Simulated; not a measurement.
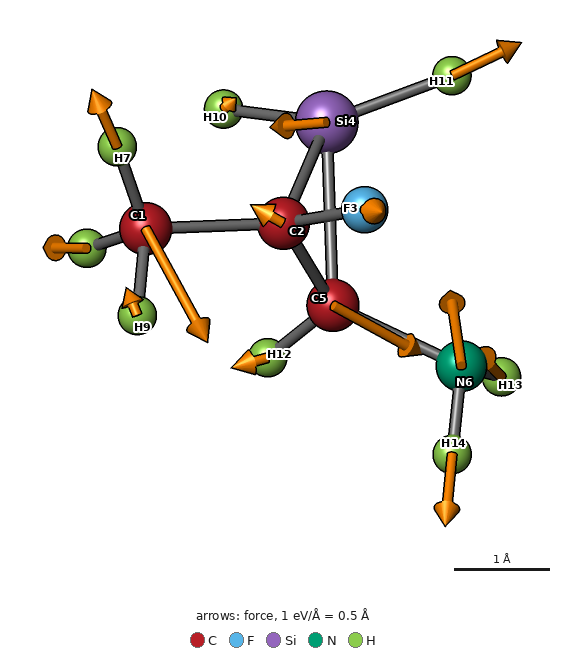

Starting geometry of C$_{3}$H$_{8}$FNSi with the computed forces as orange arrows. The picture is a ball-and-stick view, seen at a tilt.

The run was meant to prepare an end point of a later path (torsion) calculation, from a guessed geometry; whether the relaxed structure still is that end point isn't judged here.

These are results of RKS PBE/6-31G, not measurements. (no spin polarisation; force threshold 0.015 eV/Å; at most 40 steps)

**Is this structure relaxed? If not, where do the atoms go?**

It isn't relaxed: the largest force vector, on a C atom, is 3.10 eV/Å. The final displacements have little in common with the starting forces (cosine between the two patterns −0.04). The energy falls by 79.7 kJ/mol in 19 accepted moves (20 points after the start). Largest force component: 2.3 eV/Å at the start, 0.0084 eV/Å at the end. The line search rejected the trial step at point 12 of the run, counted from 0. The largest move after the best rigid fit is that of an H atom, 1.16 Å. Largest moves by element: H 1.16 Å, N 0.36 Å, Si 0.29 Å, F 0.25 Å, C 0.25 Å. Among the contacts that change: H–Si 1.418 → 1.506 Å, C–N 1.500 → 1.413 Å, C–Si 1.972 → 2.039 Å, C–Si 1.891 → 1.953 Å. Bond angles that change, for instance: C–Si–H 105.1° → 126.7°, H–N–H 104.4° → 116.2°, C–Si–H 121.3° → 111.6°.

Timing: the PBE/6-31G relaxation behind this (14 atoms in its input) took 2.3 min on one thread of Intel Xeon Platinum 8259CL (Skylake/Cascade Lake). The command was `dft run input.yaml --threads 1 --pin off --max-ram 2048MiB --backend cpu --events-out ev --progress --plain --runs-dir out`. The host was shared with other jobs. The program was a development build.
